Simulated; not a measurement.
```sh
dft run in.yaml --threads 2 --pin off --events-out ev --progress --plain --max-ram 4352MiB
```

```yaml
crystal:
  periodic: [false, false, false]
  atoms:
    - {symbol: C, position_ang: [-0.755566, 1.448829, -0.232532]}
    - {symbol: C, position_ang: [-0.139412, 0.319524, -0.128231]}
    - {symbol: Si, position_ang: [0.288614, -1.048585, 1.011730]}
    - {symbol: O, position_ang: [1.147974, -2.245239, 0.430887]}
    - {symbol: H, position_ang: [-0.748100, 1.957888, -1.203154]}
    - {symbol: H, position_ang: [-1.291280, 1.945122, 0.578931]}
    - {symbol: H, position_ang: [1.497773, -2.377540, -0.457631]}
basis:
  gaussian: {orbitals: def2-TZVPP}
total_charge: 1
hamiltonian: {xc: pbe0, dispersion: d4}
output: {orbitals: {seedname: orbitals}}
```

Work out the structure from the coordinates.

The species is C2H3OSi(+). This geometry has Cs symmetry. All atoms lie on one plane. Coordination: 1 C trigonal planar; 1 C bent; 1 Si bent; 1 O bent.

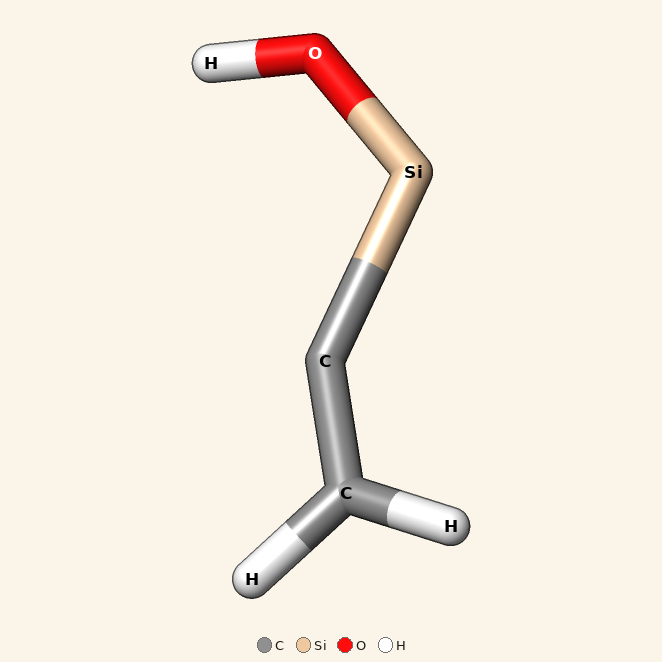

Timing: the PBE0-D4/def2-TZVPP run behind this (7 atoms in its input) needed 3.1 s (wall time) on 2 threads of Arm Neoverse V1. The host was shared, so the time is rough. The program was a development build.
